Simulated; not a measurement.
# Amorphous Al₂O₃ at 2.62 g/cm³: density of states by PBEsol, PBE, r²SCAN and HSE06

Amorphous Al₂O₃ at 2.62 g/cm³. The cell has 90 atoms. It was melted and quenched with a classical force field, then relaxed with PBE. The same atoms were then run with PBEsol, PBE, r²SCAN and HSE06, each at the Γ point alone. Each curve has its zero at its own highest filled level.

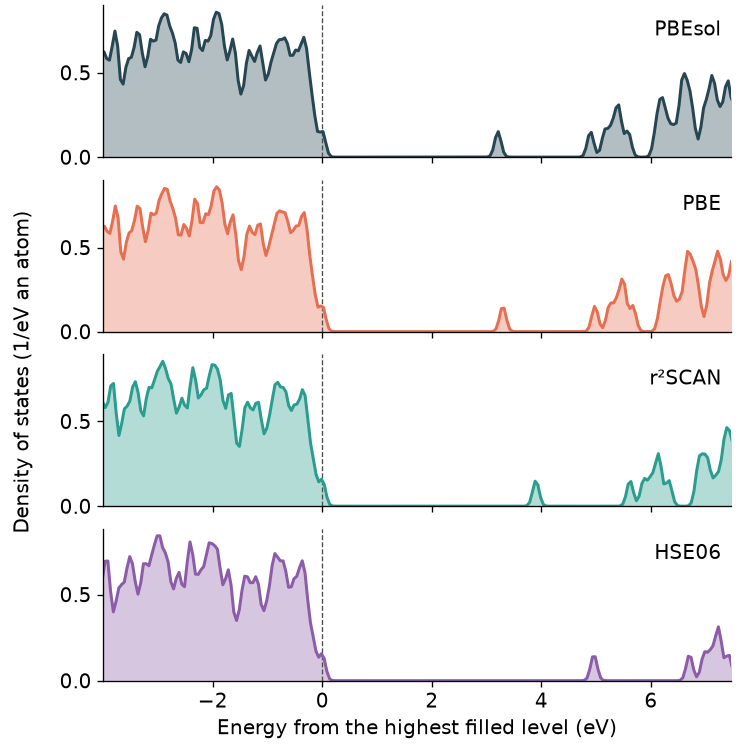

| functional | gap (eV) |
| --- | --- |
| PBEsol | 3.21 |
| PBE | 3.30 |
| r²SCAN | 3.90 |
| HSE06 | 4.96 |

The lone PBEsol peak at 3.2 eV is a single level: the Γ point catches only the bottom of that band here and with the other functionals, and more k-points would fill the empty stretch above it. From PBEsol to HSE06 the gap grows by 1.75 eV, from 3.21 to 4.96 eV.

Unless a measurement is named, the values are calculated.

What the underlying runs cost (SCF and DOS, Al2O3, 90 atoms, k-mesh 1×1×1), all on 4 threads of AMD EPYC 7B13 (Zen 3), shared host:

| level | cutoff | wall time |
| --- | --- | --- |
| PBE | 420 eV | 12 s |
| HSE06 | 420 eV | 2.6 min |
| r2SCAN | 500 eV | 33 s |
| PBEsol | 420 eV | 12 s |
